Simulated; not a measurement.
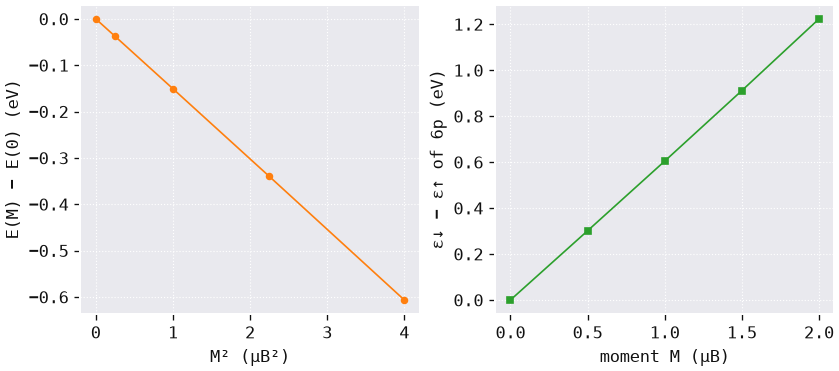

For Rn²⁺ in [Xe] 4f14 5d10 6s2 6p4, the spin moment of the 6p shell is fixed at a series of values. All numbers are computed, not measured: scalar-relativistic Kohn-Sham, LDA (Slater exchange, Perdew-Wang correlation), spin-polarised, spherical densities, finite nucleus (the in-house radial solver). The plot shows the energy and the exchange splitting.

What is the spin-polarisation energy, and which exchange integral follows?

The energy falls with the moment, to −0.607 eV at M = 2 μB, the largest moment run, in line with Hund's first rule (at fractional spins the functional's fractional-spin error adds to the fall). A fit E = −I M²/4 gives an exchange integral I of about 0.61 eV, and the exchange splitting grows nearly in proportion to M, to 1.22 eV (0.61 eV per μB).

Timing: 5 timed runs behind this took 0.38 s of wall time each, on one thread (processor not recorded).
